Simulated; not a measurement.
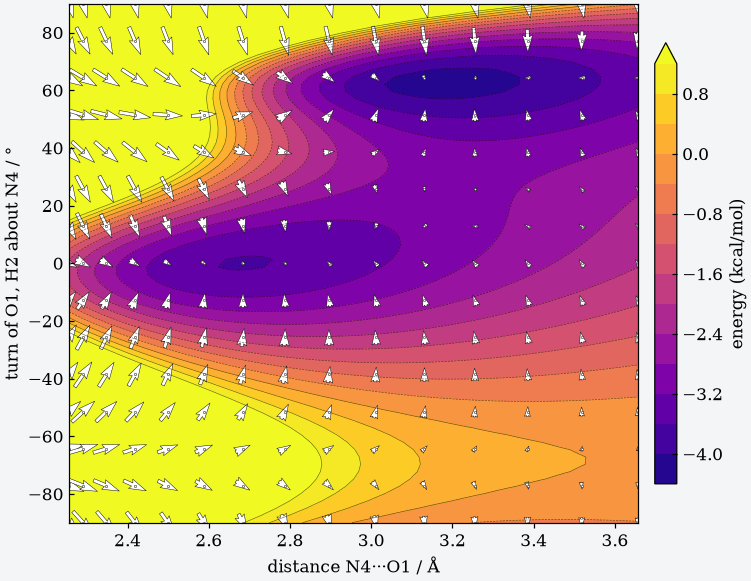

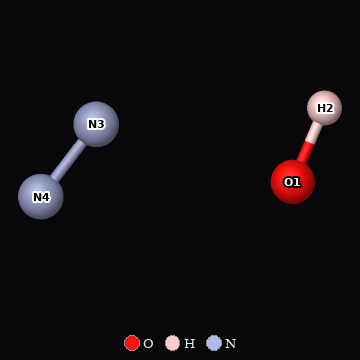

Energy landscape of the pair HO···N₂, charge −1. The turn is about an axis along (0.94, 0.34, −0.02) in the frame of the relaxed pair, normal to the line between the partners. Coordinates scanned: (1) distance N4···O1; (2) turn of O1, H2 about N4. The grid has 15 × 15 points. Energies: kcal/mol, counted from the ion and the molecule far apart, frozen as in the relaxed pair, each in its own basis (no counterpoise correction). These are results of RKS PBE0-D4/def2-TZVPD, not measurements.

In the figure: filled contours, dots at the grid points, arrows along the force (downhill), their lengths compressed, one colour for all values above the top of the scale. Between grid points the surface is interpolated. The second picture is the structure at the lowest point.

### Summarise what can be read from the map.

The lowest grid point is at distance N4···O1 = 3.255 Å, turn of O1, H2 about N4 = 64.3°, −4.1 kcal/mol from the ion and the molecule far apart, frozen as in the relaxed pair, each in its own basis (no counterpoise correction). A higher local minimum lies near distance N4···O1 = 2.684 Å, turn of O1, H2 about N4 = 0.0° (0.5 kcal/mol above the lowest at that grid point). The highest grid point, distance N4···O1 = 2.256 Å, turn of O1, H2 about N4 = 90.0°, lies 74.3 kcal/mol above the lowest. On the interpolated surface the easiest way out of the lowest well to the well at distance N4···O1 = 2.684 Å, turn of O1, H2 about N4 = 0.0° passes a barrier of about 1.3 kcal/mol, counted from the interpolated bottom of the well.

The values on the grid:

| turn of O1, H2 about N4 ↓, distance N4···O1 → | 2.256 | 2.291 | 2.348 | 2.418 | 2.499 | 2.588 | 2.684 | 2.787 | 2.896 | 3.011 | 3.131 | 3.255 | 3.385 | 3.518 | 3.656 |
| --- | --- | --- | --- | --- | --- | --- | --- | --- | --- | --- | --- | --- | --- | --- | --- |
| 90.0 | 70.2 | 65.8 | 59.4 | 52.1 | 44.1 | 35.7 | 27.6 | 20.3 | 14.1 | 9.3 | 5.7 | 3.2 | 1.4 | 0.3 | −0.4 |
| 77.1 | 34.4 | 30.7 | 25.3 | 19.6 | 14.1 | 9.4 | 5.5 | 2.4 | 0.2 | −1.3 | −2.2 | −2.7 | −2.9 | −2.9 | −2.7 |
| 64.3 | 21.4 | 18.1 | 13.6 | 9.2 | 5.2 | 2.0 | −0.5 | −2.2 | −3.3 | −3.9 | −4.1 | −4.1 | −4.0 | −3.7 | −3.4 |
| 51.4 | 17.6 | 14.9 | 11.1 | 7.4 | 4.1 | 1.5 | −0.5 | −1.9 | −2.8 | −3.4 | −3.6 | −3.7 | −3.6 | −3.4 | −3.1 |
| 38.6 | 13.1 | 11.2 | 8.4 | 5.6 | 3.1 | 1.1 | −0.4 | −1.5 | −2.3 | −2.8 | −3.0 | −3.1 | −3.0 | −2.9 | −2.7 |
| 25.7 | 6.0 | 4.9 | 3.3 | 1.7 | 0.3 | −0.8 | −1.7 | −2.3 | −2.7 | −2.9 | −2.9 | −2.9 | −2.8 | −2.6 | −2.4 |
| 12.9 | 0.5 | −0.1 | −0.9 | −1.6 | −2.3 | −2.8 | −3.1 | −3.2 | −3.3 | −3.2 | −3.1 | −2.9 | −2.7 | −2.5 | −2.3 |
| 0.0 | −1.7 | −2.1 | −2.6 | −3.0 | −3.4 | −3.6 | −3.6 | −3.6 | −3.4 | −3.3 | −3.0 | −2.8 | −2.5 | −2.3 | −2.0 |
| −12.9 | −1.1 | −1.5 | −2.0 | −2.5 | −2.8 | −3.0 | −3.1 | −3.1 | −3.0 | −2.8 | −2.6 | −2.3 | −2.1 | −1.9 | −1.7 |
| −25.7 | 1.6 | 1.0 | 0.2 | −0.5 | −1.1 | −1.5 | −1.8 | −1.9 | −2.0 | −1.9 | −1.8 | −1.7 | −1.5 | −1.3 | −1.2 |
| −38.6 | 5.4 | 4.6 | 3.4 | 2.2 | 1.2 | 0.5 | −0.1 | −0.5 | −0.7 | −0.9 | −0.9 | −0.9 | −0.8 | −0.8 | −0.7 |
| −51.4 | 9.2 | 8.0 | 6.5 | 4.9 | 3.5 | 2.4 | 1.5 | 0.8 | 0.4 | 0.1 | −0.1 | −0.2 | −0.3 | −0.3 | −0.3 |
| −64.3 | 11.6 | 10.3 | 8.4 | 6.6 | 4.9 | 3.5 | 2.5 | 1.6 | 1.0 | 0.6 | 0.3 | 0.2 | 0.0 | 0.0 | 0.0 |
| −77.1 | 11.4 | 10.1 | 8.2 | 6.4 | 4.8 | 3.4 | 2.4 | 1.6 | 1.0 | 0.6 | 0.3 | 0.1 | 0.0 | −0.1 | −0.1 |
| −90.0 | 8.5 | 7.4 | 5.9 | 4.5 | 3.1 | 2.1 | 1.2 | 0.6 | 0.2 | −0.1 | −0.3 | −0.4 | −0.4 | −0.4 | −0.4 |

The input of one point:

```yaml
crystal:
  periodic: [false, false, false]
  atoms:
    - { symbol: O, position_ang: [-0.847463, 2.315443, -0.008567] }
    - { symbol: H, position_ang: [-1.077492, 2.987307, 0.643152] }
    - { symbol: "N", position_ang: [-0.121026, 0.450317, 1.802443] }
    - { symbol: "N", position_ang: [0.203669, -0.469877, 1.307542] }
total_charge: -1
basis:
  gaussian: { orbitals: def2-TZVPD }
hamiltonian:
  xc: pbe0
  dispersion: d4
output:
  forces: true
```

The whole map (225 points run) took 9.1 min on 1 thread of Arm Neoverse V1 (shared host).
